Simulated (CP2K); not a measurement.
# Near-edge X-ray absorption of hexafluoroethane by TDDFT

Where do the core excitations of hexafluoroethane lie (C K edge), and which settings decide that?

Method: linear-response TDDFT with core-valence separation, all-electron GAPW, in CP2K 2026.2.

### 1. The starting structure

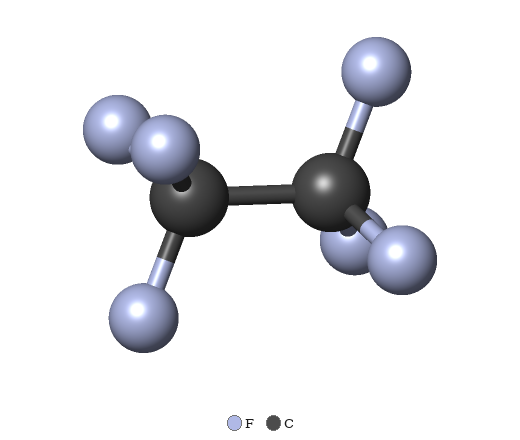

The cell as given, tilted (fluorine light blue, carbon dark grey).

Bond lengths: F1–C2 1.357 Å, C2–F3 1.357 Å, C2–F4 1.357 Å, C2–C5 1.530 Å, C5–F6 1.357 Å, C5–F7 1.357 Å, C5–F8 1.357 Å. Angles: F1–C2–F3 106.8°, F1–C2–F4 106.8°, F1–C2–C5 112.0°, F3–C2–F4 106.8°, F3–C2–C5 112.0°, F4–C2–C5 112.0°, C2–C5–F6 112.0°, C2–C5–F7 112.0°, C2–C5–F8 112.0°, F6–C5–F7 106.8°, F6–C5–F8 106.8°, F7–C5–F8 106.8°.

### 2. Relaxing the start structure

The start structure is a rough guess, built from the bonding pattern.

The input, run.inp:

```
&GLOBAL
  PROJECT mol
  RUN_TYPE GEO_OPT
  PRINT_LEVEL LOW
  PREFERRED_DIAG_LIBRARY SCALAPACK
&END GLOBAL
&MOTION
  &GEO_OPT
    OPTIMIZER BFGS
    MAX_ITER 60
    MAX_FORCE 6.0E-4
    MAX_DR 6.0E-3
    RMS_DR 3.0E-3
  &END GEO_OPT
&END MOTION
&FORCE_EVAL
  &DFT
    BASIS_SET_FILE_NAME BASIS_MOLOPT_UZH
    POTENTIAL_FILE_NAME POTENTIAL_UZH
    CHARGE 0
    &MGRID
      CUTOFF 320
      REL_CUTOFF 40
    &END MGRID
    &SCF
      EPS_SCF 1.0E-6
      MAX_SCF 60
    &END SCF
    &XC
      &XC_FUNCTIONAL PBE
      &END XC_FUNCTIONAL
    &END XC
  &END DFT
  &SUBSYS
    &CELL
      ABC 10 10 10
      PERIODIC XYZ
    &END CELL
    &TOPOLOGY
      &CENTER_COORDINATES
      &END CENTER_COORDINATES
    &END TOPOLOGY
    &COORD
      F     1.428700   -0.298300   -1.036900
      C     0.752500   -0.069100    0.117600
      F     1.285800    1.050400    0.669800
      F     1.044000   -1.097300    0.954600
      C    -0.752500    0.069100   -0.117600
      F    -1.044000    1.097300   -0.954500
      F    -1.285800   -1.050400   -0.669800
      F    -1.428700    0.298300    1.036900
    &END COORD
    &KIND F
      BASIS_SET TZV2P-MOLOPT-PBE-GTH-q7
      POTENTIAL GTH-PBE-q7
    &END KIND
    &KIND C
      BASIS_SET TZV2P-MOLOPT-PBE-GTH-q4
      POTENTIAL GTH-PBE-q4
    &END KIND
  &END SUBSYS
&END FORCE_EVAL
```

Run with:

```sh
$ OMP_NUM_THREADS=2 cp2k.psmp -i run.inp -o run.out
```

Numbers of over 12 decimals in the logs are rounded to 6 here.

The log of the run:

```text
 [... set-up and first SCF ...]
    11 DIIS/Diag.  0.28E-05    0.4     0.00000079      -156.8433417609 -4.51E-10
  *** SCF run converged in    11 steps ***
  Electronic density on regular grids:        -49.9999998920        0.0000001080
  Core density on regular grids:               49.9999999988       -0.0000000012
  Total charge density on r-space grids:        0.0000001068
  Total charge density g-space grids:           0.0000001068
  Overlap energy of the core charge distribution:               1.9017e-08
[...]
Total charge density on r-space grids:       -0.0000000485
  Total charge density g-space grids:          -0.0000000485
  Overlap energy of the core charge distribution:               1.51442e-08
  Self energy of the core charge distribution:               -412.783109
  Core Hamiltonian energy:                                    116.824076
  Hartree energy:                                             170.506447
  Exchange-correlation energy:                                -31.394766
  Total energy:                                              -156.847352
 ENERGY| Total FORCE_EVAL ( QS ) energy [hartree]           -156.847352
```

It took 3.5 min on 2 threads of Arm Neoverse V2, shared host; peak memory 0.59 GiB.

The optimisation converged. Bond lengths (Å): F1–C2 1.352, C2–F3 1.354, C2–F4 1.353, C2–C5 1.568, C5–F6 1.357, C5–F7 1.353, C5–F8 1.349.

### 3. C K edge, PBEh(45%), aug-cc-pVDZ

One atom of each bonding pattern is excited: C2 (bonded to C and 3 F), counted 2 times.

The input, run.inp:

```
&GLOBAL
  PROJECT mol
  RUN_TYPE ENERGY
  PRINT_LEVEL LOW
  PREFERRED_DIAG_LIBRARY SCALAPACK
&END GLOBAL
&FORCE_EVAL
  &DFT
    BASIS_SET_FILE_NAME EMSL_BASIS_SETS
    POTENTIAL_FILE_NAME POTENTIAL
    AUTO_BASIS RI_XAS MEDIUM
    CHARGE 0
    &MGRID
      CUTOFF 300
      REL_CUTOFF 50
      NGRIDS 5
    &END MGRID
    &QS
      METHOD GAPW
    &END QS
    &POISSON
      PERIODIC NONE
      PSOLVER WAVELET
    &END POISSON
    &SCF
      SCF_GUESS ATOMIC
      EPS_SCF 1.0E-07
      MAX_SCF 60
    &END SCF
    &XC
      &XC_FUNCTIONAL
        &HYB_GGA_XC_PBEH
          _BETA 0.45
        &END HYB_GGA_XC_PBEH
      &END XC_FUNCTIONAL
      &HF
        FRACTION 0.45
        &MEMORY
          MAX_MEMORY 3600
        &END MEMORY
      &END HF
    &END XC
    &XAS_TDP
      &DONOR_STATES
        DEFINE_EXCITED BY_INDEX
        ATOM_LIST 2
        STATE_TYPES 1s
        N_SEARCH 8
        LOCALIZE
      &END DONOR_STATES
      TAMM_DANCOFF T
      N_EXCITED 30
      GRID C 150 200
      &KERNEL
        RI_REGION 3
        &XC_FUNCTIONAL
          &HYB_GGA_XC_PBEH
            _BETA 0.45
          &END HYB_GGA_XC_PBEH
        &END XC_FUNCTIONAL
        &EXACT_EXCHANGE
          FRACTION 0.45
        &END EXACT_EXCHANGE
      &END KERNEL
    &END XAS_TDP
    &LOCALIZE
    &END LOCALIZE
  &END DFT
  &SUBSYS
    &CELL
      ABC 11 11 11
      PERIODIC NONE
    &END CELL
    &TOPOLOGY
      &CENTER_COORDINATES
      &END CENTER_COORDINATES
    &END TOPOLOGY
    &COORD
      F     1.421506   -0.303078   -1.030326
      C     0.768938   -0.074903    0.132141
      F     1.237692    1.058602    0.706621
      F     1.023297   -1.111907    0.963413
      C    -0.768545    0.073508   -0.136399
      F    -1.008264    1.106711   -0.982175
      F    -1.259443   -1.067004   -0.674879
      F    -1.415182    0.318072    1.021605
    &END COORD
    &KIND F
      BASIS_SET aug-cc-pVDZ
      POTENTIAL ALL
    &END KIND
    &KIND C
      BASIS_SET aug-cc-pVDZ
      POTENTIAL ALL
    &END KIND
  &END SUBSYS
&END FORCE_EVAL
```

The log of the run:

```text
[banner, memory and clock lines left out]
 [... set-up lines ...]
 [... banner ...]
 TOTAL NUMBERS AND MAXIMUM NUMBERS
  Total number of            - Atomic kinds:                                   2
                             - Atoms:                                          8
                             - Shell sets:                                    64
                             - Shells:                                        72
                             - Primitive Cartesian functions:                136
                             - Cartesian basis functions:                    200
                             - Spherical basis functions:                    184
  Maximum angular momentum of the orbital basis functions:                     2
 SCF PARAMETERS         Density guess:                                    ATOMIC
                        max_scf:                                              60
                        max_scf_history:                                       0
                        max_diis:                                              4
                        eps_scf:                                        1.00E-07
                        eps_scf_history:                                0.00E+00
                        eps_diis:                                       1.00E-01
                        eps_eigval:                                     1.00E-05
                        level_shift [a.u.]:                             0.000000
                        Mixing method:                           DIRECT_P_MIXING
                        No outer SCF
 Extrapolation method: initial_guess
 Number of electrons:                                                         66
 Number of occupied orbitals:                                                 33
 Number of molecular orbitals:                                                33
 Number of orbital functions:                                                184
 Number of independent orbital functions:                                    184
 SCF WAVEFUNCTION OPTIMIZATION
  Step     Update method      Time    Convergence         Total energy    Change
     1 P_Mix/Diag. 0.40E+00   10.0     0.45533660      -676.1144949715 -6.76E+02
     2 P_Mix/Diag. 0.40E+00    1.7     0.25379933      -675.4029338372  7.12E-01
     3 P_Mix/Diag. 0.40E+00    1.6     0.16087824      -675.0709483683  3.32E-01
     4 P_Mix/Diag. 0.40E+00    1.6     0.10584463      -674.9098380660  1.61E-01
     5 P_Mix/Diag. 0.40E+00    1.6     0.07016930      -674.8274072157  8.24E-02
     6 DIIS/Diag.  0.54E-02    1.6     0.05549454      -674.7832698513  4.41E-02
     7 DIIS/Diag.  0.47E-03    1.6     0.00033180      -674.7251228254  5.81E-02
     8 DIIS/Diag.  0.19E-03    1.6     0.00047133      -674.7251240521 -1.23E-06
     9 DIIS/Diag.  0.22E-03    1.6     0.00028707      -674.7251241762 -1.24E-07
    10 DIIS/Diag.  0.25E-04    1.6     0.00002516      -674.7251243634 -1.87E-07
    11 DIIS/Diag.  0.37E-05    1.6     0.00000183      -674.7251243665 -3.12E-09
    12 DIIS/Diag.  0.12E-05    1.6     0.00000062      -674.7251243665 -4.96E-11
    13 DIIS/Diag.  0.12E-05    1.6     0.00000030      -674.7251243665 -1.02E-12
    14 DIIS/Diag.  0.99E-07    1.6     0.00000003      -674.7251243665 -1.14E-12
  *** SCF run converged in    14 steps ***
  Electronic density on regular grids:        -43.8695498849       22.1304501151
  Core density on regular grids:               66.0000000000        0.0000000000
  Hard and soft densities (Lebedev):         -199.4239728252     -177.2935303468
  Total Rho_soft + Rho1_hard - Rho1_soft      -65.9999923634
  Total charge density (r-space):               0.0000076366
  Total Rho_soft + Rho0_soft (g-space):         0.0000067724
  Overlap energy of the core charge distribution:               8.95755e-08
  Self energy of the core charge distribution:               -685.605831
  Core Hamiltonian energy:                                    -43.467803
  Hartree energy:                                              90.254839
  Exchange-correlation energy:                                -14.297591
  Hartree-Fock Exchange energy:                               -31.783332
  GAPW| Exc from hard and soft atomic rho1:                   -26.843529
  GAPW| local Eh = 1 center integrals:                         37.018122
  Total energy:                                              -674.725124
  !===========================================================================!
  !                              XAS TDP                                      !
  !    Starting TDDFPT driven X-rays absorption spectroscopy calculations     !
  !===========================================================================!
  # Create and initialize the XAS_TDP environment
 LOCALIZE| The spread relative to a set of orbitals is computed
 LOCALIZE| Orbitals to be localized: Those with index between          1 and        8
 LOCALIZE| Spread defined by the Berry phase operator
 LOCALIZE| Optimal unitary transformation generated by Jacobi algorithm
  XAS_TDP| Reference calculation: Restricted Closed-Shell Kohn-Sham
  XAS_TDP| Tamm-Dancoff Approximation (TDA): On
  XAS_TDP| Transition Dipole Representation: VELOCITY
  XAS_TDP| EPS_PGF_XAS: 1.0E-05 (= EPS_PGF_ORB)
  XAS_TDP| EPS_FILTER: 1.0E-10
  XAS_TDP| Radial Grid(s) Info: Kind,  na,  nr
                                   C, 150, 200
  XAS_TDP| RI Region's Radius:  3.00 Ang
  XAS_TDP| XC Kernel Functional(s) used for the kernel:
 [... set-up lines ...]
  XAS_TDP| Exact Exchange Kernel: Yes
  EXACT_EXCHANGE| Scale: 0.450
  EXACT_EXCHANGE| Potential : Coulomb
  EXACT_EXCHANGE| EPS_SCREENING: 1.0E-08
  XAS_TDP| Overlap matrix occupation:  1.00
  # Localizing core orbitals for better identification
    Spread Functional     sum_in -w_i ln(|z_in|^2)    sum_in w_i(1-|z_in|^2)
                          sum_in w_i(1-|z_in|^2)/n
    Initial Spread (Berry) :                18.8915844115       15.4389558156
                                             1.9298694769
    Localization by iterative Jacobi rotation
    Localization  for spin   1 converged in      3 iterations
    Spread Functional     sum_in -w_i ln(|z_in|^2)    sum_in w_i(1-|z_in|^2)
                          sum_in w_i(1-|z_in|^2)/n
    Total Spread (Berry) :                   0.4472367602        0.4467836830
                                             0.0558479604
  # Diagonalize localized MOs wrt the KS matrix in the subspace of each excited
    atom for better donor state identification.
  # Assign the relevant subset of the    8  lowest energy MOs to excited atoms
                    Associated    Associated        Distance to   MO spread (Ang^2)
  Spin  MO index    atom index     atom kind    MO center (Ang)   -w_i ln(|z_ij|^2)
     1         7             2             C          1.351E-04           2.750E-02
  # Integrating the xc kernel on the atomic grids ...
      Excited atom, natoms in RI_REGION:
                 2                    8
  # Computing the RI 3-center Coulomb integrals ...
  # Computing the RI 3-center Exchange integrals for batch    1(/   1) of 1 atoms of kind: C
  # Start of calculations for donor state of type 1s for atom   2 of kind C
    The following localized MO(s) have been associated with the donor state(s)
    based on the overlap with the components of a minimal STO basis:
                                             Spin   MO index     overlap(sum)
                                                1          7          0.99806
    The next best overlap for spin 1 is 0.00000 for MO with index    1
    Mulliken population analysis retricted to the associated MO(s) yields:
                                                  Spin  MO index     charge
                                                     1         7      0.999
    Calculations done:
    First singlet XAS excitation energy (eV):                290.182980
  !===========================================================================!
  !     End of TDDFPT driven X-rays absorption spectroscopy calculations      !
  !===========================================================================!
 ENERGY| Total FORCE_EVAL ( QS ) energy [hartree]           -674.725124
```

The job ended after 37 s (2 threads; peak memory 1.7 GiB).

184 basis functions. The leading line of an atom is its first one with 35 % of the strongest within 2.5 eV of its lowest line over the strength cut. The first lines with a strength over 0.0015, states within 0.01 eV together:

```csv
atom,energy (eV),states,"strength, one atom"
"C2 (bonded to C and 3 F), 2 alike",290.18,1,0.0775
,290.36,1,0.0778
,292.09,1,0.0679
,293.50,1,0.0250
,293.98,1,0.0025
,294.33,1,0.0053
,294.34,1,0.0053
```

On this uncorrected scale the thresholds (GW2X ionisation energy less its shift, from the run below) lie at C2 294.5 eV; lines above them are discretised continuum.

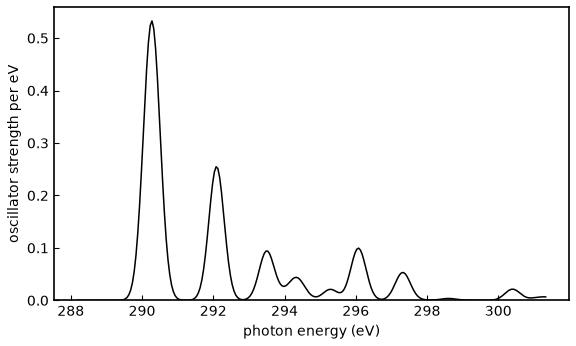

The C K spectrum of all atoms, Gaussian full width 0.5 eV.

### 4. GW2X correction, C K edge

Changed: GW2X switched on. The orbitals of the earlier run with this functional and basis are copied in, so most of the SCF is skipped.

Edit run.inp of step 3 so:

```diff
@@ -25,3 +25,3 @@
     &SCF
-      SCF_GUESS ATOMIC
+      SCF_GUESS RESTART
       EPS_SCF 1.0E-07
@@ -64,2 +64,4 @@
       &END KERNEL
+      &GW2X
+      &END GW2X
     &END XAS_TDP
```

The log of the run:

```text
 [... SCF ...]
 Total energy:                                              -674.725124
 [...]
  # Start of calculations for donor state of type 1s for atom   2 of kind C
    The following localized MO(s) have been associated with the donor state(s)
    based on the overlap with the components of a minimal STO basis:
                                             Spin   MO index     overlap(sum)
                                                1          7          0.99806
    The next best overlap for spin 1 is 0.00000 for MO with index    1
    Mulliken population analysis retricted to the associated MO(s) yields:
                                                  Spin  MO index     charge
                                                     1         7      0.999
    - GW2X correction for donor MO with spin  1 and MO index    7:
                             iteration                convergence (eV)
                                     1                       11.169661
                                     2                        0.824513
                                     3                        0.002552
      Final GW2X shift for this donor MO (eV):   7.059546
    Calculations done:
    First singlet XAS excitation energy (eV):                297.242526
    Ionization potentials for XPS (GW2X):                    301.578878
  !===========================================================================!
  !     End of TDDFPT driven X-rays absorption spectroscopy calculations      !
  !===========================================================================!
 ENERGY| Total FORCE_EVAL ( QS ) energy [hartree]           -672.430299
```

Run time: 18 s. Hardware: 2 threads; peak memory 1.8 GiB; 32 s of CPU time.

The closing ENERGY line (-672.430 Ha) differs from the SCF total energy (-674.725 Ha); it is printed after the GW2X step and isn't used here.

Against PBEh(45%) in aug-cc-pVDZ, the leading line moves by +7.06 eV, to 297.24 eV.

```csv
atom,GW2X shift (eV),core ionisation energy (eV),leading line (eV),term value (eV)
C2,7.06,301.58,297.24,4.34
```

### 5. Another functional, C K edge

Changed: functional from PBEh(45%) to PBEh(60%).

Edit run.inp of step 3 so:

```diff
@@ -32,3 +32,3 @@
         &HYB_GGA_XC_PBEH
-          _BETA 0.45
+          _BETA 0.60
         &END HYB_GGA_XC_PBEH
@@ -36,3 +36,3 @@
       &HF
-        FRACTION 0.45
+        FRACTION 0.6
         &MEMORY
@@ -57,3 +57,3 @@
           &HYB_GGA_XC_PBEH
-            _BETA 0.45
+            _BETA 0.60
           &END HYB_GGA_XC_PBEH
@@ -61,3 +61,3 @@
         &EXACT_EXCHANGE
-          FRACTION 0.45
+          FRACTION 0.6
         &END EXACT_EXCHANGE
```

The log of the run:

```text
 [... SCF ...]
 Total energy:                                              -674.732807
 [...]
  # Start of calculations for donor state of type 1s for atom   2 of kind C
    The following localized MO(s) have been associated with the donor state(s)
    based on the overlap with the components of a minimal STO basis:
                                             Spin   MO index     overlap(sum)
                                                1          7          0.99813
    The next best overlap for spin 1 is 0.00000 for MO with index    1
    Mulliken population analysis retricted to the associated MO(s) yields:
                                                  Spin  MO index     charge
                                                     1         7      0.999
    Calculations done:
    First singlet XAS excitation energy (eV):                293.926785
  !===========================================================================!
  !     End of TDDFPT driven X-rays absorption spectroscopy calculations      !
  !===========================================================================!
 ENERGY| Total FORCE_EVAL ( QS ) energy [hartree]           -674.732807
```

Wall time 38 s (2 threads); peak memory 1.7 GiB; 68 s of CPU time.

Against PBEh(45%) in aug-cc-pVDZ, the leading line moves by +3.75 eV, to 293.93 eV; the strength of C2's goes from 0.0775 to 0.0928.

### 6. GW2X on another functional, C K edge

Changed: functional from PBEh(45%) to PBEh(60%) and GW2X switched on. The orbitals of the earlier run with this functional and basis are copied in, so most of the SCF is skipped.

Edit run.inp of step 3 so:

```diff
@@ -25,3 +25,3 @@
     &SCF
-      SCF_GUESS ATOMIC
+      SCF_GUESS RESTART
       EPS_SCF 1.0E-07
@@ -32,3 +32,3 @@
         &HYB_GGA_XC_PBEH
-          _BETA 0.45
+          _BETA 0.60
         &END HYB_GGA_XC_PBEH
@@ -36,3 +36,3 @@
       &HF
-        FRACTION 0.45
+        FRACTION 0.6
         &MEMORY
@@ -57,3 +57,3 @@
           &HYB_GGA_XC_PBEH
-            _BETA 0.45
+            _BETA 0.60
           &END HYB_GGA_XC_PBEH
@@ -61,5 +61,7 @@
         &EXACT_EXCHANGE
-          FRACTION 0.45
+          FRACTION 0.6
         &END EXACT_EXCHANGE
       &END KERNEL
+      &GW2X
+      &END GW2X
     &END XAS_TDP
```

The log of the run:

```text
 [... SCF ...]
 Total energy:                                              -674.732807
 [...]
  # Start of calculations for donor state of type 1s for atom   2 of kind C
    The following localized MO(s) have been associated with the donor state(s)
    based on the overlap with the components of a minimal STO basis:
                                             Spin   MO index     overlap(sum)
                                                1          7          0.99813
[...]
3                        0.002422
      Final GW2X shift for this donor MO (eV):   1.720568
    Calculations done:
    First singlet XAS excitation energy (eV):                295.647354
    Ionization potentials for XPS (GW2X):                    302.010804
  !===========================================================================!
  !     End of TDDFPT driven X-rays absorption spectroscopy calculations      !
  !===========================================================================!
 ENERGY| Total FORCE_EVAL ( QS ) energy [hartree]           -672.441967
```

It took 18 s on 2 threads; peak memory 1.8 GiB.

The closing ENERGY line (-672.442 Ha) differs from the SCF total energy (-674.733 Ha); it is printed after the GW2X step and isn't used here.

Against PBEh(45%) in aug-cc-pVDZ, the leading line moves by +5.47 eV, to 295.65 eV.

```csv
atom,GW2X shift (eV),core ionisation energy (eV),leading line (eV),term value (eV)
C2,1.72,302.01,295.65,6.36
```

(Continued in part 2 of 2.)

[Banner, clock and machine lines of the logs are left out without a mark of their own.]

[Logs are printed without paths, hosts, clocks, repeated set-up lines and the standing remarks that a program may print on its own settings, such as how far it seeks lower states.]

[Hosts, paths, dates, database ids (printed as entryN), source tags and the programs' standing remarks are cut or masked in the printed files.]
